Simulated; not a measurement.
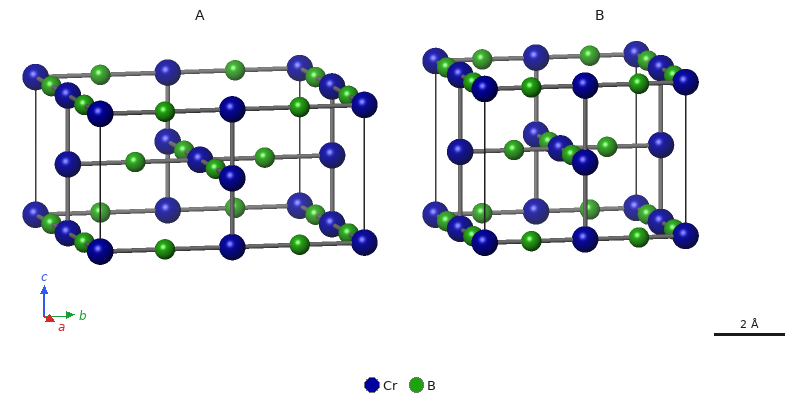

Two geometries of a crystal of Cr$_{3}$B$_{4}$ (a generated structure, set up in I4/mmm) (coarse preliminary run), drawn at one scale. One is the start of a relaxation, the other its converged end. A ball-and-stick model of the conventional cell (2 times the calculation's cell), seen from a free direction. Lengths and directions refer to the drawn axes.

Theory: DFT PBE, scalar-relativistic, plane waves, PAW. Set-up: plane-wave cutoff 420 eV; k-point mesh 6 × 6 × 6; occupations gaussian; smearing width 0.1 eV; collinear spin; cell and atoms relaxed; force threshold 0.04 eV/Å; at most 70 steps.

> Which of the two is the end point?

Structure A is the relaxed one. After 10 accepted moves (12 points after the start) the energy has fallen by 21.235 eV per cell of the calculation. Largest force component: 11 eV/Å at the start, 0.0031 eV/Å at the end. The pressure goes from 108.73 to −0.01 GPa. The SCF was repeated twice at an unchanged geometry on a basis and grid sized afresh for the cell, which shifted the energy by 1.003 eV per cell of the calculation at most. The largest moves relative to the cell, 0.10 Å, are those of B atoms. Cr stays in place. Cell: a = b 5.958 → 7.837 Å (+31.5 %), c 4.474 → 4.006 Å (−10.5 %). Volume +54.9 %. Some distances before and after: B–B 1.955 → 2.715 Å, B–Cr 1.383 → 1.920 Å, B–Cr 1.596 → 1.999 Å, Cr–Cr 2.237 → 2.003 Å. The space group stays I4/mmm (No. 139). The program noted that the starting moments weren't kept. The run may lie on a higher electronic state than the lowest, so the end point isn't shown to be the ground-state structure. Cost: 2.6 min on 1 thread of Intel(R) Xeon(R) Gold 6455B (Sapphire Rapids) (shared host), peak memory 0.58 GiB.
